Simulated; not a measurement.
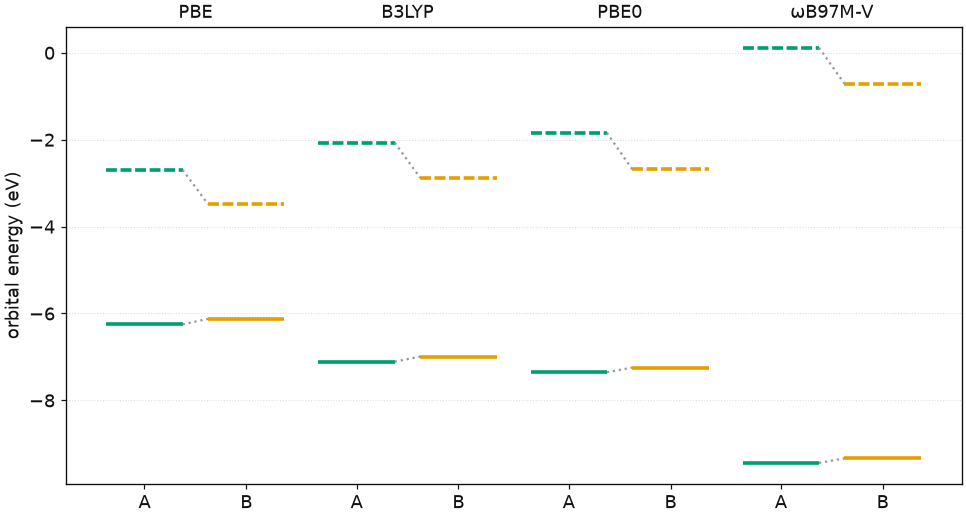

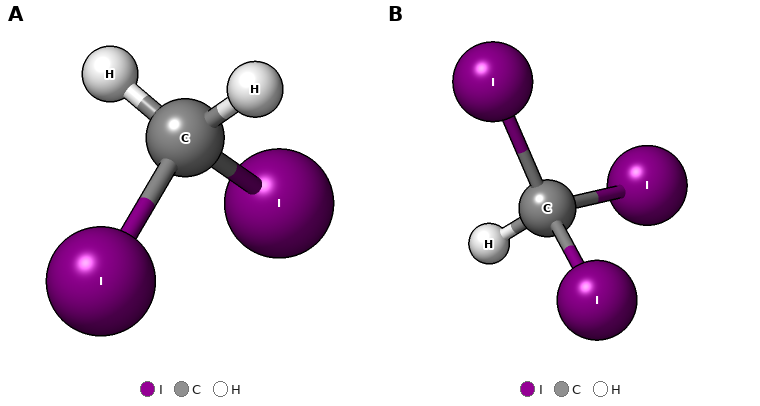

One change: A, CH₂I₂ (SMILES ICI), becomes B, CHI₃ (SMILES IC(I)I). H on C is replaced by I. HOMO (solid) and LUMO (dashed) computed in def2-TZVPP at PBE0-D4/def2-TZVP geometries, both minima by their frequencies, gas phase. Empty levels above zero depend strongly on the basis.

Question: What does the change do to HOMO and LUMO?

Answer: PBE: the HOMO rises by 0.13 eV, the LUMO falls by 0.79 eV, and the separation goes from 3.55 to 2.64 eV. B3LYP: the HOMO rises by 0.12 eV, the LUMO falls by 0.81 eV, and the separation goes from 5.04 to 4.11 eV. PBE0: the HOMO rises by 0.11 eV, the LUMO falls by 0.84 eV, and the separation goes from 5.51 to 4.56 eV. ωB97M-V: the HOMO rises by 0.10 eV, the LUMO falls by 0.83 eV, and the separation goes from 9.56 to 8.62 eV.

Question: Do the functionals agree on the effect?

Answer: They agree on the direction for both levels; the HOMO shift lies between 0.10 and 0.13 eV and the LUMO shift between −0.84 and −0.79 eV, while the separations themselves differ by up to 6.0 eV between functionals.

Caveats: core potentials past krypton; spin-orbit coupling is left out, and with I it can shift these values.
